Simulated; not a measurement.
**Single-point calculation, with input and output: RbGdS2**

RbGdS2 (R-3m, 4 atoms in the cell), computed with DFT, PBE, plane waves, PAW, Ueff = 6 eV on Gd f, spin-polarised.

The structure was built on a prototype by a generator; it need not be a known phase.

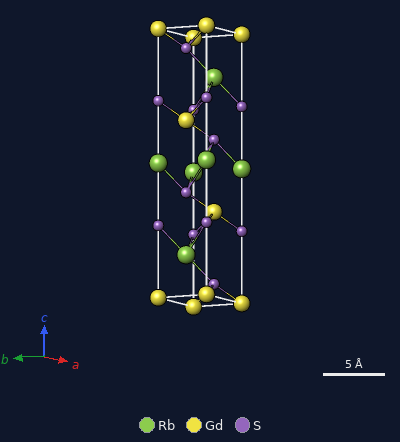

*The input geometry (ball-and-stick view of the cell 3 times as large as that of the calculation, set on its symmetry axes, seen at an oblique angle).*

Near neighbours in the crystal (not all of them lie inside the picture): Rb has 6 S at 3.32 Å; Gd has 6 S at 2.80 Å; S has 3 Gd at 2.80 Å and 3 Rb at 3.32 Å.

Input
```yaml
crystal:
  lattice:
    - [2.053636961375, 1.185667852451, 7.643446232253]
    - [-2.053636961375, 1.185667852451, 7.643446232253]
    - [-5.921432091408e-34, -2.371335704953, 7.643446232246]
  atoms:
    - { symbol: Rb, position: [0.5, 0.5, 0.5] }
    - { symbol: Gd, position: [7.691811452813e-20, 7.691811452813e-20, 7.691811452388e-20], spin: 7.0 }
    - { symbol: S, position: [0.26818187293, 0.26818187293, 0.26818187293] }
    - { symbol: S, position: [0.73181812707, 0.73181812707, 0.73181812707] }
basis:
  ecutwfc: 420
  ecutrho_ratio: 4
kpoints:
  mp_grid: { grid: [6, 6, 6] }
hamiltonian:
  xc: pbe
  hubbard: { sites: [{ species: Gd, l: f, u_eff: 6.0 }] }
scf:
  occupations: { method: gaussian, width: 0.05 }
  mixing: { algorithm: msr1, beta: 0.9 }
output:
  forces: true
  stress: true
magnetization:
  spin_polarized: true
```

Run on 4 threads of AMD EPYC (Zen 3), 24 GiB of memory available, shared host.

Launched with:
```bash
dft run input.yaml --threads 4 --pin off --max-ram 6144MiB --backend cpu --events-out ev --progress --plain --runs-dir out
```

Output
```
basis.fft_grid_basis auto: the FFT boxes are laid along the combinations [[1, 0, -1], [0, 1, -1], [0, 0, 1]] of the cell's own vectors, 4.107, 4.107 and 8.003 Å long. The dense box has 30×30×54 points. Along the cell's own vectors, as sized, it would have 54×54×54, 3.24 times as many. Of the 12 symmetry operations that the crystal satisfies within crystal.symmetry.tolerance (time reversal apart; of a slab, those that keep its plane) the dense box along the cell's own vectors carries 12, and the one as laid loses 8 of those. basis.fft_grid_basis: typed keeps the cell's own vectors: state it where this run's energies or levels are differenced outside the engine with another run's, or held beside a run that keeps those vectors.
Rb: projections on atomic orbitals take those of the free atom [Ar 3d10] 4s2 4p6 5s1, of charge +0.00 (hamiltonian.pseudopotentials.projection_atoms); the dataset's partial waves leave at most 2.5e-6 of an orbital's norm unspanned inside its sphere
Gd: projections on atomic orbitals take those of the free atom [Kr 4d10] 4f7 5s2 5p6 5d1 6s2, of charge +0.00 (hamiltonian.pseudopotentials.projection_atoms); the dataset's partial waves leave at most 2.5e-4 of an orbital's norm unspanned inside its sphere
S: projections on atomic orbitals take those of the free atom [Ne] 3s2 3p4, of charge +0.00 (hamiltonian.pseudopotentials.projection_atoms); the dataset's partial waves leave at most 1.6e-7 of an orbital's norm unspanned inside its sphere
Engine: dft, x86_64-unknown-linux-gnu
Pseudopotentials: kind: paw
Pseudopotential: Rb, paw, valence charge 9, recommended cutoff 420 eV (normal), Rb.paw
Pseudopotential: Gd, paw, valence charge 18, recommended cutoff 420 eV (normal), Gd.paw
Pseudopotential: S, paw, valence charge 6, recommended cutoff 420 eV (normal), S.paw
Functional definition: PBE
  parameter kappa = 0.804
  parameter beta = 0.06672455060314922
  exchange = pbe_x(kappa = kappa, mu = beta*pi^2/3)
  correlation = pbe_c(beta = beta)
Crystal: 4 atoms, lattice volume = 111.668 Å³
Basis set: ecut = 420 eV, 2197 PW (Γ), FFT grids on a1−a3, a2−a3, a3, exchange–correlation on 60×60×108 points (8 copies of the dense FFT grid, shifted against one another)
Bands: 28, of which v1, the nominal top of the filled ones, is band 20 counted from 1 (19 counted from 0)
Symmetry: 12 space group operations
Space group: R-3m (ITA 166), of the structure as read, at distance tolerance 4.8e-5 Å
Magnetic group: BNS 166.97 (UNI 1327), of the structure as read, at distance tolerance 4.8e-5 Å
k-points: 32 of 216
Non-local potential: Rb, projectors of the file, l = 0: 3, l = 1: 2, l = 2: 2
Non-local potential: Gd, projectors of the file, l = 0: 3, l = 1: 2, l = 2: 2, l = 3: 3
Non-local potential: S, projectors of the file, l = 0: 2, l = 1: 2, l = 2: 2
PAW form: soft (Blöchl's): semilocal exchange-correlation on the pseudo side does not see the compensation charge
PAW one-centre angular grid: Rb, 110 points (default); XC on 64 Gauss nodes
PAW one-centre angular grid: Gd, 590 points (default); XC on 64 Gauss nodes
PAW one-centre angular grid: S, 110 points (default); XC on 64 Gauss nodes
Initial density: superposition of atomic densities (chi_scale 0.1, normalization cell, long waves kept (reshape's long-wave potential 0.08 eV rms))
Starting moments: Σ|m| = 7 μB on 1 of 4 sites
Initial wavefunctions: pseudopotential atomic-orbital guess
Functional: x = pbe(κ = 0.804, μ = 0.2195149727645171), c = pbe(β = 0.06672455060314922)
iter 1 solved again at ethr=1.53e-3 eV; its pass at ethr=3.10e-3 eV (dr2=5.98e-1 eV) is discarded
SCF iter   1: F=—  HF=-14410.152768 eV  |F-HF|=—  |Δ(HF+E_count)|=         —  Δρ=2.38e-2 (↑2.01e-2 ↓2.38e-2)  dr2=6.01e-1  dr2_m=3.43e-1  M=7.000 μB ∫|m|=7.061 μB  β_m=0.90  ethr=1.53e-3  ⟨swp⟩=1.0  Hψ=10453  notcnv=0
Mixer restart at iter 1: flushing history
preconditioner: auto → Resta (q_TF=auto, 2.290 Å⁻¹)  ε∞=4.2  [insulator: Δε(μ)=1.464 eV  Ē_g=11.044 eV  σ=0.050 eV  W_gap=1.00  n_scr=28 (ndim 8)  ℏωp=19.9 eV  f_vac=0.000  D(μ)=0.00/eV (n_scr^D=0)  ε∞_Penn≈4.2]
spin=Collinear: Resta preconditioning applied to the charge; magnetization (m = ρ↑ − ρ↓) channel mixes plain (no charge-response kernel on spin).
SCF iter   2: F=—  HF=-14410.773503 eV  |F-HF|=—  |Δ(HF+E_count)|=   6.21e-1  Δρ=1.00e-2 (↑3.60e-3 ↓1.00e-2)  dr2=1.60e-1  dr2_m=2.76e-2  M=7.000 μB ∫|m|=7.141 μB  β_m=0.95  ethr=1.53e-3  ⟨swp⟩=3.0  Hψ=4033  notcnv=0
SCF iter   3: F=—  HF=-14410.983136 eV  |F-HF|=—  |Δ(HF+E_count)|=   2.10e-1  Δρ=3.95e-3 (↑3.95e-3 ↓1.97e-3)  dr2=5.32e-2  dr2_m=1.75e-3  M=7.000 μB ∫|m|=7.191 μB  β_m=0.83  ethr=4.09e-4  ⟨swp⟩=3.7  Hψ=4852  notcnv=0  defer=42
SCF iter   4: F=—  HF=-14410.950101 eV  |F-HF|=—  |Δ(HF+E_count)|=   3.30e-2  Δρ=1.52e-3 (↑1.52e-3 ↓6.14e-4)  dr2=1.98e-3  dr2_m=9.15e-4  M=7.000 μB ∫|m|=7.184 μB  β_m=0.74  ethr=1.36e-4  ⟨swp⟩=3.7  Hψ=4588  notcnv=0  defer=49
SCF iter   5: F=—  HF=-14410.950493 eV  |F-HF|=—  |Δ(HF+E_count)|=   3.91e-4  Δρ=2.87e-4 (↑2.87e-4 ↓2.67e-4)  dr2=4.70e-4  dr2_m=7.80e-6  M=7.000 μB ∫|m|=7.185 μB  β_m=0.87  ethr=5.08e-6  ⟨swp⟩=2.0  Hψ=3258  notcnv=0  defer=50
SCF iter   6: F=—  HF=-14410.951230 eV  |F-HF|=—  |Δ(HF+E_count)|=   7.37e-4  Δρ=1.04e-4 (↑1.04e-4 ↓1.02e-4)  dr2=7.15e-5  dr2_m=2.69e-6  M=7.000 μB ∫|m|=7.186 μB  β_m=0.93  ethr=1.21e-6  ⟨swp⟩=2.0  Hψ=3186  notcnv=0  defer=50
SCF iter   7: F=—  HF=-14410.951342 eV  |F-HF|=—  |Δ(HF+E_count)|=   1.12e-4  Δρ=3.17e-5 (↑1.89e-5 ↓3.17e-5)  dr2=4.56e-6  dr2_m=1.68e-7  M=7.000 μB ∫|m|=7.187 μB  β_m=0.97  ethr=1.83e-7  ⟨swp⟩=2.0  Hψ=3048  notcnv=0  defer=50
SCF iter   8: F=—  HF=-14410.951347 eV  |F-HF|=—  |Δ(HF+E_count)|=   5.37e-6  Δρ=1.16e-5 (↑7.16e-6 ↓1.16e-5)  dr2=4.02e-7  dr2_m=1.06e-8  M=7.000 μB ∫|m|=7.186 μB  β_m=0.98  ethr=1.17e-8  ⟨swp⟩=2.0  Hψ=3040  notcnv=0  defer=50
SCF iter   9: F=-14410.951348 eV  HF=-14410.951348 eV  |F-HF|=1.56e-8  |Δ(HF+E_count)|=   5.08e-7  Δρ=2.25e-6 (↑1.68e-6 ↓2.25e-6)  dr2=2.92e-8  dr2_m=8.00e-10  M=7.000 μB ∫|m|=7.186 μB  ethr=2.56e-10  ⟨swp⟩=3.0  Hψ=6955  notcnv=0
SCF 1 converged in 9 iterations: F = -14410.951348 eV  dr2 = 2.92e-8
  greatest PAW one-centre occupation: 0.999 electrons in one spin orbital (limit 2), on the Gd atom at site 1 (counted from 0), in its partial waves of l = 0
SCF converged after 9 iterations
Magnetization: 7.0000 μB (23.0000 up, 16.0000 down)
Absolute magnetization: 7.1863 μB (∫|ρ↑−ρ↓|, with the PAW one-centre terms)
Spin contamination: 0.0110 ħ² per cell (⟨S²⟩ above its minimum at these occupations)
Per-site moments (μB) at R_I (Å): [(-0.0016244463387420788, 1.3707036563161912), (6.986478584453742, 1.1561120985555313), (-0.038129214853536514, 1.1561120985555313), (-0.03812921485353671, 1.1561120985555315)]
Free energy (F): -14410.951348 eV
Harris-Foulkes:  -14410.951348 eV  (|F-HF|=1.56e-8)
Internal energy: -14410.951348 eV  (E = F + TS)
E sigma→0 (E₀):  -14410.951348 eV
Fermi energy:    7.482887 eV
--- Per-component energies (eV) ---
  E_band       = -176.303169
  E_kinetic    = 812.271016
  E_local      = -3652.028998  (includes V_loc(G=0)·N_el)
  E_nonlocal   = 515.391460
  E_hartree    = 1443.200001
  E_xc         = -561.542465
  E_vxc        = -569.115665  (∫ρ·V_xc dr)
  E_hubbard    = 0.112113  (on-site DFT+U / exact-exchange correction)
  E_vhub       = -20.872821  (the Hubbard potential's part of the band-sum identity)
  E_paw        = -10266.309048  (= ΣΔE_a)
  E_vpaw       = -148.348896  (= ΣTr[D̂ρ^β])
  E_aug_tail   = 0.000003  (compensation charges beyond the density's cutoff)
  E_ewald      = -2702.045429
  E_smearing   = -0.000000  (= −TS)
  E_closure    = -0.000000  (closes the sum)
  Σ components = -14410.951348   (vs F -14410.951348, Δ=0.00e0)
--- Forces (eV/Å), atoms counted from 1 ---
  atom   1  Rb     0.00000000    -0.00000000     0.00000000
  atom   2  Gd    -0.00000000     0.00000000     0.00000000
  atom   3  S      0.00000000    -0.00000000     0.01317337
  atom   4  S      0.00000000     0.00000000    -0.01317337
  max |Σ_I F_I| component: 6.57e-32 eV/Å
--- Stress (GPa, compression-positive) ---
        0.823972       0.000000       0.000000
        0.000000       0.823972       0.000000
        0.000000       0.000000       0.719217
  P = ⅓ Tr σ = 0.7891 GPa (7.891 kbar)
Occupation matrices written to [file]
```

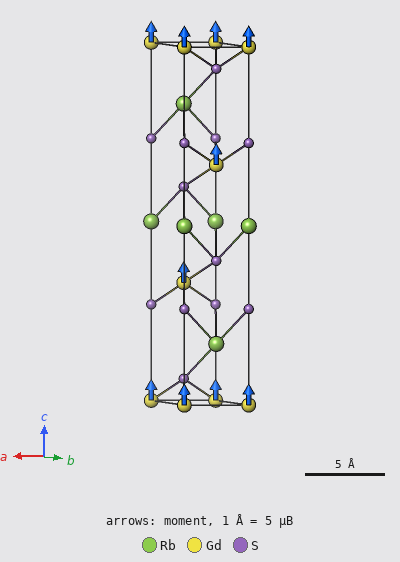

*Magnetic moments of the sites as blue arrows (ball-and-stick view of the cell 3 times as large as that of the calculation, set on its symmetry axes, seen at an oblique angle); small moments hardly show. The run is collinear, so the axis drawn is arbitrary.*

Site moments: Gd2 (6.99 μB). They are counted near the atoms and needn't add up to the moment of the cell. Atoms are counted from 1 in the order of the input.

Summary

| quantity | value |
| --- | --- |
| outcome | converged |
| space group (tolerance 0.01 Å) | R-3m (166) |
| electrons treated | 39 |
| free energy | −14410.9513 eV |
| Fermi energy | 7.483 eV |
| net moment of the cell | 7.00 μB |
| integrated absolute moment | 7.19 μB |
| pressure | 0.79 GPa |
| largest force (length of the vector) | 0.013 eV/Å |
| wall time | 3.9 s (CPU time 13 s) |
| peak memory | 0.7 GiB |

Settings chosen away from the usual ones: scf.mixing.algorithm = "msr1", scf.mixing.beta = 0.9. DFT+U on an f shell has many self-consistent states, and spin–orbit coupling is left out here.
